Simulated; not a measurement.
```sh
dft run in.yaml --threads 2 --pin off --events-out ev --progress --plain --max-ram 4352MiB
```

```yaml
crystal:
  periodic: [false, false, false]
  atoms:
    - {symbol: F, position_ang: [-0.394786, 2.109329, 1.652096]}
    - {symbol: B, position_ang: [-0.457709, 1.695041, 0.391986]}
    - {symbol: B, position_ang: [-0.767115, 0.126637, -0.064588]}
    - {symbol: Si, position_ang: [0.673329, -1.262398, -0.286046]}
    - {symbol: H, position_ang: [-0.237694, 2.530387, -0.455519]}
    - {symbol: H, position_ang: [-1.879201, -0.233526, -0.332004]}
    - {symbol: H, position_ang: [2.061014, -0.727864, -0.264836]}
    - {symbol: H, position_ang: [0.492425, -2.064088, -1.527207]}
    - {symbol: H, position_ang: [0.509738, -2.173518, 0.886118]}
basis:
  gaussian: {orbitals: def2-TZVPP}
hamiltonian: {xc: r2scan, dispersion: d4}
```

What structure does this define?

Formula B2FH5Si. As SMILES it reads `FBB[SiH3]`. It has no ring. Among its groups: Si–H bond, B–H bond. The point group is C1. Coordination: 2 B trigonal planar; 1 Si tetrahedral.

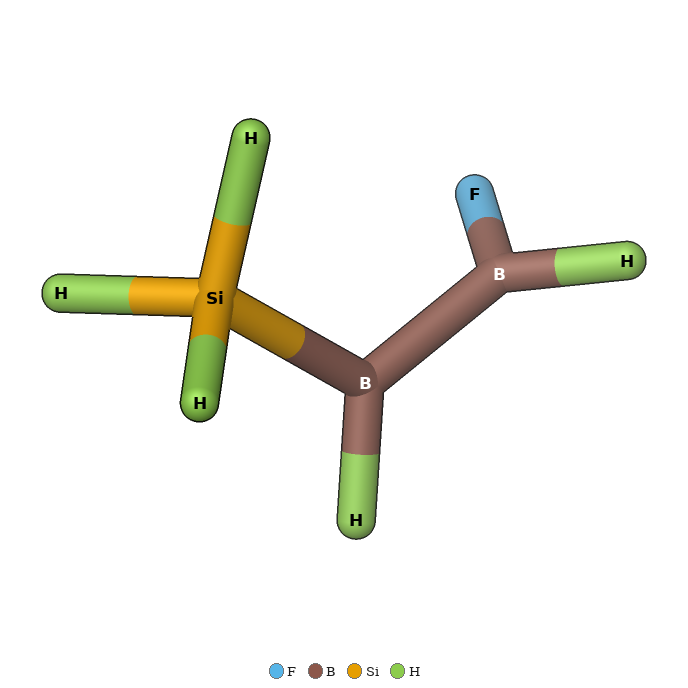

Timing: the r2SCAN-D4/def2-TZVPP run behind this (9 atoms in its input) took 3.7 s on 2 threads of Arm Neoverse V1. The host was shared, and the program was a development build.
